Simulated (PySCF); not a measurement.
# NbCl₆−: NMR shieldings

What do calculations give for the NMR shieldings of NbCl₆− (`[Cl][Nb-]([Cl])([Cl])([Cl])([Cl])[Cl]`)?

Computed with PySCF 2.14.0 and routines of our own; the level stands in each step. Atoms count from 0.

4 further runs of the same task are left out: 4 for a known fault of the program.

## Step 1: The starting structure

7 atoms, charge -1, multiplicity 1; geometry from: GFN2-xTB.

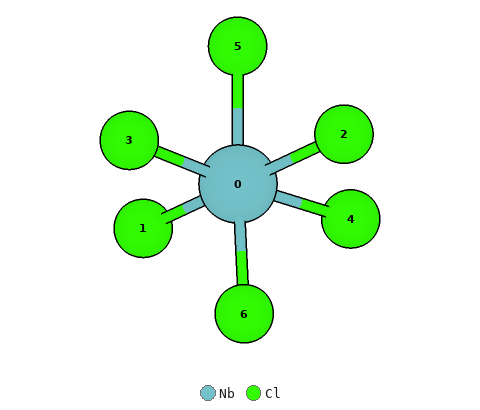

The starting geometry (niobium teal, chlorine green); sticks join atoms by distance alone.

## Step 2: Geometry optimisation at PBE0-D3(BJ)/def2-SVP

What the job is given:

```
{"job": {"xc": "PBE0", "basis": "def2-SVP", "d3": "d3bj", "grid": 1, "maxiter": 30, "shake": 0.03, "kind": "geom"}, "charge": -1, "multiplicity": 1}
Nb     0.061070    -0.076730     0.012350
Cl    -0.033040    -0.022250     2.370820
Cl    -0.044450     0.001860    -2.403130
Cl     2.476930     0.011170     0.005360
Cl    -2.385750    -0.024310    -0.047560
Cl    -0.015890     2.391750     0.001670
Cl     0.032990    -2.383500    -0.008050
```

On the command line:

```console
$ OMP_NUM_THREADS=1 python heavy_run.py task.json out
```

The driver reads the jobs from task.json and runs them one after another.

The program printed:

```text
step   0  E = -2816.84822780  max force = 0.032267
step   1  E = -2816.85375513  max force = 0.009779
step   2  E = -2816.85338276  max force = 0.004867
step   3  E = -2816.85500459  max force = 0.003301
step   4  E = -2816.85515787  max force = 0.000995
step   5  E = -2816.85516458  max force = 0.000624
step   6  E = -2816.85517665  max force = 0.000584
step   7  E = -2816.85518277  max force = 0.000166
optimisation converged
```

It took 1.8 min on 1 thread of Arm Neoverse V2, shared host; peak memory 0.57 GiB.

Along the way: (the energy doesn't fall at every step)

| step | energy from step 0 (eV) | largest force component (eV/Å) |
| --- | --- | --- |
| 0 | 0.0000 | 1.6592 |
| 1 | -0.1504 | 0.5029 |
| 2 | -0.1403 | 0.2503 |
| 3 | -0.1844 | 0.1697 |
| 4 | -0.1886 | 0.0512 |
| 5 | -0.1888 | 0.0321 |
| 6 | -0.1891 | 0.0300 |
| 7 | -0.1893 | 0.0085 |

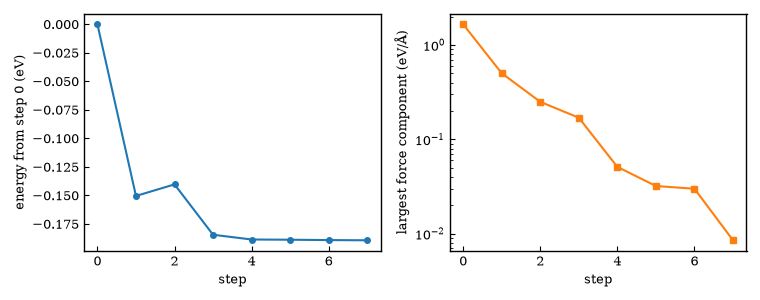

Energy and force, step by step.

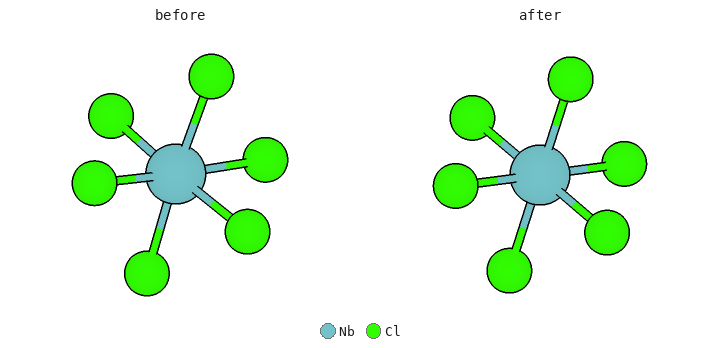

Before and after, at one scale.

Distances of close pairs at the start and the end, largest changes first:

| bond | before (Å) | after (Å) | change (Å) |
| --- | --- | --- | --- |
| Nb0–Cl5 | 2.470 | 2.362 | -0.108 |
| Nb0–Cl4 | 2.448 | 2.362 | -0.086 |
| Nb0–Cl2 | 2.419 | 2.362 | -0.057 |
| Nb0–Cl3 | 2.417 | 2.362 | -0.055 |
| Nb0–Cl6 | 2.307 | 2.362 | +0.055 |
| Nb0–Cl1 | 2.361 | 2.362 | +0.001 |

The final coordinates are the input of the step that follows.

| at the end point | value |
| --- | --- |
| point group (found at 0.08 Å tolerance) | Oh |
| rotational constants (GHz, main isotopes) | 0.648, 0.648, 0.647 |

## Step 3: NMR shieldings: PBE/pcSseg-1 Nb:us-x2c-TZVPall-2c, spin–orbit

What the job is given:

```
{"job": {"xc": "PBE", "basis": {"default": "pcSseg-1", "Nb": "us-x2c-TZVPall-2c"}, "rel": "so", "kind": "hnmr"}, "charge": -1, "multiplicity": 1}
Nb     0.012654    -0.013999    -0.009944
Cl     0.000315    -0.023939     2.352049
Cl     0.018858    -0.004007    -2.371867
Cl     2.374904     0.004928    -0.003543
Cl    -2.349164    -0.036841    -0.023958
Cl    -0.003759     2.347838     0.002226
Cl     0.038051    -2.375990    -0.013502
```

With the program's defaults for keys left out, this is: PBE/pcSseg-1 Nb:us-x2c-TZVPall-2c GIAO NMR shielding, X2C with spin-orbit coupling, screened-nuclear two-electron part, Gaussian nuclei, gas phase.

The program printed:

```text
spin-free SCF
coarse grid: 46072 points
cycle   1  E = -6587.0529858651  dE =  2.647e-01  |g| = 6.055e-01  |ddm| = 1.824e+01
cycle   2  E = -6587.0475476805  dE =  5.438e-03  |g| = 6.314e-01  |ddm| = 1.610e+00
cycle   3  E = -6587.1353053454  dE = -8.776e-02  |g| = 8.976e-02  |ddm| = 8.189e-01
cycle   4  E = -6587.1217206253  dE =  1.358e-02  |g| = 2.557e-01  |ddm| = 2.612e-01
cycle   5  E = -6587.1373140458  dE = -1.559e-02  |g| = 1.557e-02  |ddm| = 1.808e-01
cycle   6  E = -6587.1373490368  dE = -3.499e-05  |g| = 2.877e-03  |ddm| = 1.427e-02
cycle   7  E = -6587.1373487978  dE =  2.390e-07  |g| = 2.786e-03  |ddm| = 5.856e-03
final grid: 84880 points
cycle   8  E = -6587.1368152059  dE =  1.822e-05  |g| = 8.076e-03  |ddm| = 1.268e-02
cycle   9  E = -6587.1366336357  dE =  1.816e-04  |g| = 2.607e-02  |ddm| = 3.594e-02
cycle  10  E = -6587.1368255873  dE = -1.920e-04  |g| = 6.658e-03  |ddm| = 2.644e-02
cycle  11  E = -6587.1368364025  dE = -1.082e-05  |g| = 1.701e-04  |ddm| = 5.382e-03
cycle  12  E = -6587.1368364071  dE = -4.675e-09  |g| = 1.129e-04  |ddm| = 3.271e-04
cycle  13  E = -6587.1368364102  dE = -3.036e-09  |g| = 3.488e-05  |ddm| = 1.600e-04
converged SCF energy = -6587.1368364102
two-component SCF
cycle   1  E = -6586.9468562047  dE = -6.587e+03  |FDS-SDF| = 1.942e+01
cycle   2  E = -6587.3626188335  dE = -4.158e-01  |FDS-SDF| = 2.282e-02
cycle   3  E = -6587.3626064437  dE =  1.239e-05  |FDS-SDF| = 9.711e-03
cycle   4  E = -6587.3624561055  dE =  1.503e-04  |FDS-SDF| = 2.717e-02
cycle   5  E = -6587.3626182734  dE = -1.622e-04  |FDS-SDF| = 2.996e-03
cycle   6  E = -6587.3626205176  dE = -2.244e-06  |FDS-SDF| = 2.099e-04
cycle   7  E = -6587.3626205284  dE = -1.075e-08  |FDS-SDF| = 9.957e-05
cycle   8  E = -6587.3626205317  dE = -3.283e-09  |FDS-SDF| = 1.783e-05
converged, E = -6587.3626205317

Field gradients (au) and densities at the nuclei (bohr^-3)
atom        Vxx        Vyy        Vzz        centre      nuclear mean
  0 Nb     0.0007     0.0024    -0.0031      74615.011      74440.868
  1 Cl    -0.4374    -0.4539     0.8913       2816.960       2816.908
  2 Cl    -0.4372    -0.4533     0.8906       2816.960       2816.908
  3 Cl    -0.4387    -0.4540     0.8926       2816.959       2816.908
  4 Cl    -0.4375    -0.4529     0.8903       2816.960       2816.908
  5 Cl    -0.4427    -0.4470     0.8897       2816.960       2816.908
  6 Cl    -0.4443    -0.4482     0.8925       2816.960       2816.908
without picture change
  0 Nb                          -0.0031                    131446.962

Core orbital energies (eV)
atom   shell        mean    spread
  0 Nb 1s       -18781.077   0.000
  0 Nb 2s        -2627.978   0.000
  0 Nb 3s         -438.870   0.000
  0 Nb 4s          -58.416   0.000
  0 Nb 2p1/2     -2411.384   0.000
  0 Nb 2p3/2     -2316.329   0.000
  0 Nb 3p1/2      -357.459   0.000
  0 Nb 3p3/2      -341.995   0.000
  0 Nb 4p1/2       -35.924   0.000
  0 Nb 4p3/2       -33.809   0.000
  0 Nb 3d3/2      -198.314   0.000
  0 Nb 3d5/2      -195.512   0.012
  1 Cl 1s        -2744.762   0.000
  1 Cl 2s         -247.356   0.000
  1 Cl 3s          -16.324   0.000
  1 Cl 2p1/2      -187.517   0.000
  1 Cl 2p3/2      -185.878   0.060
  2 Cl 1s        -2744.763   0.000
  2 Cl 2s         -247.357   0.000
  2 Cl 3s          -16.326   0.000
  2 Cl 2p1/2      -187.519   0.000
  2 Cl 2p3/2      -185.879   0.060
  3 Cl 1s        -2744.760   0.000
  3 Cl 2s         -247.354   0.000
  3 Cl 3s          -16.322   0.000
  3 Cl 2p1/2      -187.515   0.000
  3 Cl 2p3/2      -185.876   0.060
  4 Cl 1s        -2744.764   0.000
  4 Cl 2s         -247.358   0.000
  4 Cl 3s          -16.326   0.000
  4 Cl 2p1/2      -187.520   0.000
  4 Cl 2p3/2      -185.880   0.060
  5 Cl 1s        -2744.764   0.000
  5 Cl 2s         -247.358   0.000
  5 Cl 3s          -16.327   0.000
  5 Cl 2p1/2      -187.520   0.000
  5 Cl 2p3/2      -185.881   0.060
  6 Cl 1s        -2744.760   0.000
  6 Cl 2s         -247.354   0.000
  6 Cl 3s          -16.323   0.000
  6 Cl 2p1/2      -187.516   0.000
  6 Cl 2p3/2      -185.877   0.060

Shielding tensors (ppm)
atom      isotropic    diamagn.    paramagn.     s11        s22        s33       span
  0 Nb     -295.02     3655.49    -3950.51    -295.20    -295.00    -294.86       0.34
  1 Cl      259.40     1122.97     -863.57     130.62     139.91     507.68     377.06
  2 Cl      259.44     1122.95     -863.51     130.62     139.69     508.01     377.39
  3 Cl      259.42     1122.94     -863.52     131.15     139.74     507.38     376.22
  4 Cl      259.53     1122.97     -863.44     130.78     139.47     508.33     377.55
  5 Cl      259.54     1122.97     -863.44     133.79     136.27     508.55     374.76
  6 Cl      259.33     1122.94     -863.61     134.31     136.47     507.20     372.89
```

It took 3 min on 1 thread of Arm Neoverse V2, shared host; peak memory 1.4 GiB.

Key values:

| quantity | value |
| --- | --- |
| energy from spin-orbit coupling | -0.2258 Eh |

## Step 4: NMR shieldings: PBE/pcSseg-1 Nb:us-x2c-TZVPall-2c, spin-free

What the job is given:

```
{"job": {"xc": "PBE", "basis": {"default": "pcSseg-1", "Nb": "us-x2c-TZVPall-2c"}, "rel": "sf", "kind": "hnmr"}, "charge": -1, "multiplicity": 1}
Nb     0.012654    -0.013999    -0.009944
Cl     0.000315    -0.023939     2.352049
Cl     0.018858    -0.004007    -2.371867
Cl     2.374904     0.004928    -0.003543
Cl    -2.349164    -0.036841    -0.023958
Cl    -0.003759     2.347838     0.002226
Cl     0.038051    -2.375990    -0.013502
```

Method: PBE/pcSseg-1 Nb:us-x2c-TZVPall-2c GIAO NMR shielding, spin-free X2C, Gaussian nuclei, gas phase.

The program printed:

```text
spin-free SCF
coarse grid: 46072 points
cycle   1  E = -6587.0529858651  dE =  2.647e-01  |g| = 6.055e-01  |ddm| = 1.824e+01
cycle   2  E = -6587.0475476805  dE =  5.438e-03  |g| = 6.314e-01  |ddm| = 1.610e+00
cycle   3  E = -6587.1353053454  dE = -8.776e-02  |g| = 8.976e-02  |ddm| = 8.189e-01
cycle   4  E = -6587.1217206253  dE =  1.358e-02  |g| = 2.557e-01  |ddm| = 2.612e-01
cycle   5  E = -6587.1373140458  dE = -1.559e-02  |g| = 1.557e-02  |ddm| = 1.808e-01
cycle   6  E = -6587.1373490368  dE = -3.499e-05  |g| = 2.877e-03  |ddm| = 1.427e-02
cycle   7  E = -6587.1373487978  dE =  2.390e-07  |g| = 2.786e-03  |ddm| = 5.856e-03
final grid: 84880 points
cycle   8  E = -6587.1368152059  dE =  1.822e-05  |g| = 8.076e-03  |ddm| = 1.268e-02
cycle   9  E = -6587.1366336357  dE =  1.816e-04  |g| = 2.607e-02  |ddm| = 3.594e-02
cycle  10  E = -6587.1368255873  dE = -1.920e-04  |g| = 6.658e-03  |ddm| = 2.644e-02
cycle  11  E = -6587.1368364025  dE = -1.082e-05  |g| = 1.701e-04  |ddm| = 5.382e-03
cycle  12  E = -6587.1368364071  dE = -4.675e-09  |g| = 1.129e-04  |ddm| = 3.271e-04
cycle  13  E = -6587.1368364102  dE = -3.036e-09  |g| = 3.488e-05  |ddm| = 1.600e-04
converged SCF energy = -6587.1368364102
check of the scalar solution
cycle   1  E = -6587.1368364102  dE = -6.587e+03  |FDS-SDF| = 2.492e+00
cycle   2  E = -6587.1372930000  dE = -4.566e-04  |FDS-SDF| = 1.790e-03
cycle   3  E = -6587.1372929894  dE =  1.061e-08  |FDS-SDF| = 1.986e-04
cycle   4  E = -6587.1372929352  dE =  5.420e-08  |FDS-SDF| = 4.445e-04
cycle   5  E = -6587.1372930024  dE = -6.720e-08  |FDS-SDF| = 3.298e-05
cycle   6  E = -6587.1372930023  dE =  6.003e-11  |FDS-SDF| = 3.262e-05
converged, E = -6587.1372930023

Field gradients (au) and densities at the nuclei (bohr^-3)
atom        Vxx        Vyy        Vzz        centre      nuclear mean
  0 Nb     0.0007     0.0024    -0.0031      74595.600      74421.458
  1 Cl    -0.4373    -0.4537     0.8910       2816.976       2816.924
  2 Cl    -0.4371    -0.4532     0.8902       2816.976       2816.924
  3 Cl    -0.4385    -0.4538     0.8923       2816.975       2816.924
  4 Cl    -0.4373    -0.4527     0.8900       2816.976       2816.924
  5 Cl    -0.4425    -0.4468     0.8893       2816.976       2816.924
  6 Cl    -0.4442    -0.4480     0.8922       2816.976       2816.924
without picture change
  0 Nb                          -0.0031                    131449.179

Core orbital energies (eV)
atom   shell        mean    spread
  0 Nb 1s       -18781.600   0.000
  0 Nb 2s        -2628.075   0.000
  0 Nb 3s         -438.893   0.000
  0 Nb 4s          -58.423   0.000
  0 Nb 2p        -2347.284   0.000
  0 Nb 3p         -347.034   0.000
  0 Nb 4p          -34.500   0.000
  0 Nb 3d         -196.643   0.020
  1 Cl 1s        -2744.760   0.000
  1 Cl 2s         -247.355   0.000
  1 Cl 3s          -16.324   0.000
  1 Cl 2p         -186.424   0.091
  2 Cl 1s        -2744.762   0.000
  2 Cl 2s         -247.357   0.000
  2 Cl 3s          -16.326   0.000
  2 Cl 2p         -186.425   0.091
  3 Cl 1s        -2744.759   0.000
  3 Cl 2s         -247.353   0.000
  3 Cl 3s          -16.322   0.000
  3 Cl 2p         -186.422   0.091
  4 Cl 1s        -2744.763   0.000
  4 Cl 2s         -247.357   0.000
  4 Cl 3s          -16.326   0.000
  4 Cl 2p         -186.426   0.091
  5 Cl 1s        -2744.763   0.000
  5 Cl 2s         -247.358   0.000
  5 Cl 3s          -16.327   0.000
  5 Cl 2p         -186.426   0.090
  6 Cl 1s        -2744.759   0.000
  6 Cl 2s         -247.354   0.000
  6 Cl 3s          -16.323   0.000
  6 Cl 2p         -186.422   0.091

Shielding tensors (ppm)
atom      isotropic    diamagn.    paramagn.     s11        s22        s33       span
  0 Nb     -687.37     3888.05    -4575.42    -687.63    -687.34    -687.14       0.49
  1 Cl      261.63     1140.61     -878.98     128.96     138.53     517.39     388.43
  2 Cl      261.67     1140.59     -878.92     128.97     138.32     517.73     388.76
  3 Cl      261.64     1140.59     -878.94     129.50     138.34     517.09     387.59
  4 Cl      261.76     1140.61     -878.85     129.14     138.10     518.05     388.90
  5 Cl      261.78     1140.62     -878.84     132.25     134.81     518.28     386.03
  6 Cl      261.55     1140.59     -879.04     132.75     134.98     516.91     384.16
```

Run time: 41 s. Hardware: 1 thread of Arm Neoverse V2, shared host; peak memory 1.4 GiB.

## Step 5: Shieldings side by side

| run | Nb0 | Cl5 | Cl4 | Cl2 | Cl1 | Cl3 | Cl6 | time |
| --- | --- | --- | --- | --- | --- | --- | --- | --- |
| step 3, PBE/pcSseg-1 Nb:us-x2c-TZVPall-2c, spin–orbit | -295.0 | 259.5 | 259.5 | 259.4 | 259.4 | 259.4 | 259.3 | 3 min |
| step 4, PBE/pcSseg-1 Nb:us-x2c-TZVPall-2c, spin-free | -687.4 | 261.8 | 261.8 | 261.7 | 261.6 | 261.6 | 261.5 | 41 s |

## Step 6: Results

| quantity | value |
| --- | --- |
| point group | Oh |
| rotational constants (main isotopes) | 0.65, 0.65, 0.65 GHz |
| energy from spin-orbit coupling (step 3, PBE/pcSseg-1 Nb:us-x2c-TZVPall-2c, spin–orbit) | -0.2258 Eh |
| shieldings (step 3, PBE/pcSseg-1 Nb:us-x2c-TZVPall-2c, spin–orbit) | Nb0 -295.0, Cl1 259.4, Cl2 259.4, Cl3 259.4, Cl4 259.5, Cl5 259.5, Cl6 259.3 ppm |
| shieldings (step 4, PBE/pcSseg-1 Nb:us-x2c-TZVPall-2c, spin-free) | Nb0 -687.4, Cl1 261.6, Cl2 261.7, Cl3 261.6, Cl4 261.8, Cl5 261.8, Cl6 261.5 ppm |

The start was shaken at random, so part of the energy gained undoes that. The optimisation took 7 steps and gained 0.189 eV; among the close pairs (by a distance rule), Nb0–Cl5 changed most, from 2.470 to 2.362 Å. No frequency check was run at this level, so the end point may be a saddle. A contracted two-component basis is stiff near heavy nuclei, so the absolute shieldings of the heavy atoms from it are rough. Nb0 moves most between the runs, by 392 ppm; the labels say what changes from run to run.
